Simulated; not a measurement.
Molecular dynamics of BNH₈O₃

The run: molecular dynamics of BNH₈O₃. Method and program: UKS BHLYP/STO-3G.

It belongs to a series of runs on one base structure; here: dynamics from the start.

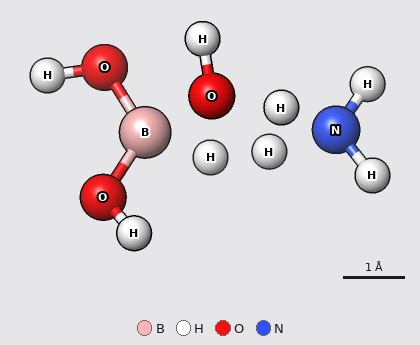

Figure 1. The structure as given in the input (ball-and-stick view, seen on its broad side). Bond lengths as drawn: B–O 1.37 Å, H–N 1.01 Å and H–O 0.95 to 0.96 Å.

Input
```yaml
crystal:
  periodic: [false, false, false]
  atoms:
    - { symbol: B, position_ang: [-1.0815, -0.2395, -0.3217] }
    - { symbol: H, position_ang: [0.1785, -1.0783, -0.3995] }
    - { symbol: O, position_ang: [-1.4375, 0.133, -1.596] }
    - { symbol: O, position_ang: [-2.0112, -0.7888, 0.5199] }
    - { symbol: H, position_ang: [0.914, 0.7701, 0.5469] }
    - { symbol: O, position_ang: [-0.3079, 1.1331, 0.4376] }
    - { symbol: H, position_ang: [1.091, -0.8426, -0.1151] }
    - { symbol: "N", position_ang: [1.9935, -0.0117, 0.4298] }
    - { symbol: H, position_ang: [-2.3494, -0.0741, -1.7924] }
    - { symbol: H, position_ang: [-1.7515, -0.815, 1.4376] }
    - { symbol: H, position_ang: [-0.3332, 1.8045, -0.2452] }
    - { symbol: H, position_ang: [2.3952, -0.3217, 1.2988] }
    - { symbol: H, position_ang: [2.7, 0.3312, -0.2007] }
magnetization:
  spin_polarized: true
basis:
  gaussian: { orbitals: STO-3G }
hamiltonian:
  xc: bhlyp
md:
  timestep: 0.5
  n_steps: 150
  ensemble: nve
  temperature: 1000.0
  initial_velocities: maxwell_boltzmann
  seed: 599953
```

Hardware: 1 CPU thread, shared host.

Launch command:
```bash
dft run input.yaml --threads 1 --pin off --max-ram 2048MiB --backend cpu --events-out ev --progress --plain --runs-dir out
```

The program's output
```
Error: YAML parse error: error: line 22 column 7: hamiltonian.xc: unknown variant `bhlyp`, expected one of `lda`, `lda-pw`, `pw92`, `pbe`, `pbesol`, `rpbe`, `revpbe`, `blyp`, `pbe0`, `revpbe0`, `b3lyp`, `b3lyp5`, `hse06`, `wpbeh`, `hiss`, `lc_wpbe`, `cam_b3lyp`, `hf`, `r2scan`, `r2scanh`, `r2scan0`, `r2scan50`
  --> <input>:22:7
   |
20 |   gaussian: { orbitals: STO-3G }
21 | hamiltonian:
22 |   xc: bhlyp
   |       ^ hamiltonian.xc: unknown variant `bhlyp`, expected one of `lda`, `lda-pw`, `pw92`, `pbe`, `pbesol`, `rpbe`, `revpbe`, `blyp`, `pbe0`, `revpbe0`, `b3lyp`, `b3lyp5`, `hse06`, `wpbeh`, `hiss`, `lc_wpbe`, `cam_b3lyp`, `hf`, `r2scan`, `r2scanh`, `r2scan0`, `r2scan50`
23 | md:
24 |   timestep: 0.5
   |
```

Outcome

```tsv
quantity	value
outcome	refused by the program
```

Diagnosis

The program refused the input: “YAML parse error: error: line 22 column 7: hamiltonian.xc: unknown variant `bhlyp`, expected one of `lda`, `lda-pw`, `pw92`, `pbe`, `pbesol`, `rpbe`, `revpbe`, `blyp`, `pbe0`, `revpbe0`, `b3lyp`, `b3lyp5`, `hse06`, `wpbeh`, `hiss`, `lc_wpbe`, `cam_b3lyp`, `hf`, `r2scan`, `r2scanh`, `r2scan0`, `r2scan50` --> …”

The BHLYP/STO-3G dynamics run behind this (13 atoms in its input) lasted 0.01 s of wall time on one thread (processor not recorded). The program was a development build.
